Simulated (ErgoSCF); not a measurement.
**CH5B (SMILES BC): SPZ81/6-31+G**

Aim: the energy difference between two shapes of CH5B at SPZ81/6-31+G, from 2 runs. 

Program for the calculation: ErgoSCF 3.8.

### 1 The structure to begin with

CH5B: 7 atoms, total charge 0, spin state singlet. SMILES: `BC`. The coordinates come from a GFN2-xTB relaxation.

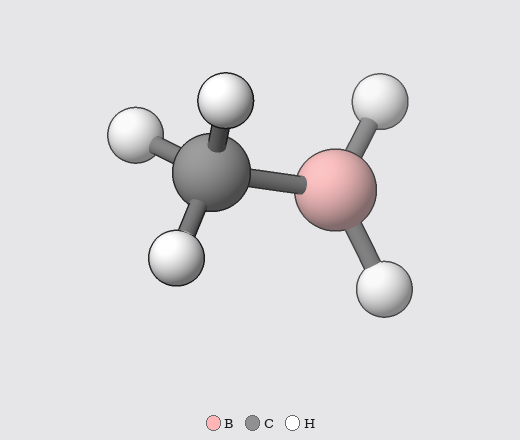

Viewed from a chosen angle; boron pink, carbon grey, hydrogen white.

### 2 A single-point energy at SPZ81/6-31+G

Input file geom.xyz:

```xyz
7

B     -0.257870    -0.861130     0.029200
C      0.161740     0.645240    -0.035930
H      0.447110    -1.626550     0.565570
H     -1.257460    -1.238660    -0.446730
H      0.335400     1.035920     0.967050
H      1.119750     0.743880    -0.547450
H     -0.548660     1.301310    -0.531710
```

Input file job.ego:

```
set_nthreads(1)
molecule "geom.xyz"
scf.max_number_of_iterations = 100
XC.type = "LMG"
use_6_d_functions = 1
scf.use_diagonalization = 1
tmpdir = "."
basis = "6-31+G"
scf.output_mulliken_pop = 1
run "Combine slater=1 pz81=1"
```

Started as:

```console
ergo < job.ego
```

Output:

```text
[...]
INMA  use_6_d_functions := 1
[...]
INSC Energy   1 =        -31.44205276116
[...]
INDE E_LUMO =         -0.09159136059
[...]
INSC Energy  15 =        -65.20923268897  ( diff      0.000000000000114 )
[...]
RESC CONVERGED after  15 iterations.
RESC FINAL ENERGY:        -65.20923268897
[...]
INSC SCF: dipole_moment_x [atomic units] =       0.13102765
INSC SCF: dipole_moment_y [atomic units] =       0.27724006
INSC SCF: dipole_moment_z [atomic units] =       0.01217153
[...]
```

Run time: 1.6 s. Hardware: 1 thread of Arm Neoverse V2, shared host; peak memory 0.26 GiB.

### 3 The distorted shape, same level

Input file molecule.xyz:

```xyz
7

B     -0.324798    -0.860743    -0.032726
C      0.151859     0.596987    -0.010042
H      0.432356    -1.737924     0.707687
H     -1.228121    -1.271245    -0.413781
H      0.430555     1.088458     1.061199
H      0.941491     0.731889    -0.544659
H     -0.555769     1.297391    -0.442913
```

Input file ergo.in:

```
# CH5B
set_nthreads("env")
molecule "molecule.xyz"
scf.use_diagonalization = 1
use_6_d_functions = 1
scf.max_number_of_iterations = 100
XC.type = "LMG"
basis = "6-31+G"
tmpdir = "."
scf.output_mulliken_pop = 1
run "Combine slater=1 pz81=1"
```

Started as:

```console
ergo ergo.in
```

Output:

```text
[...]
INMA  use_6_d_functions := 1
[...]
INSC Energy   1 =        -31.39199465591
[...]
INDE E_LUMO =         -0.09642428969
[...]
INSC Energy  15 =        -65.16544938552  ( diff     -0.000000000001108 )
[...]
RESC CONVERGED after  15 iterations.
RESC FINAL ENERGY:        -65.16544938552
[...]
INSC SCF: dipole_moment_x [atomic units] =       0.04005424
INSC SCF: dipole_moment_y [atomic units] =       0.41997393
INSC SCF: dipole_moment_z [atomic units] =      -0.17346709
[...]
```

Wall time 1.6 s (1 thread of Arm Neoverse V2, shared host); peak memory 0.26 GiB.

### 4 Summary of results

Level: SPZ81/6-31+G.

```
                              quantity         value
             first shape: total energy  -65.20923 Eh
            first shape: dipole moment        0.78 D
         distorted shape: total energy  -65.16545 Eh
        distorted shape: dipole moment        1.16 D
energy change with the atoms displaced      1.191 eV
```

In words: With the atoms displaced the energy rises by 1.19 eV (27 kcal/mol). The first shape isn't relaxed at this level, so the change isn't measured from a minimum.
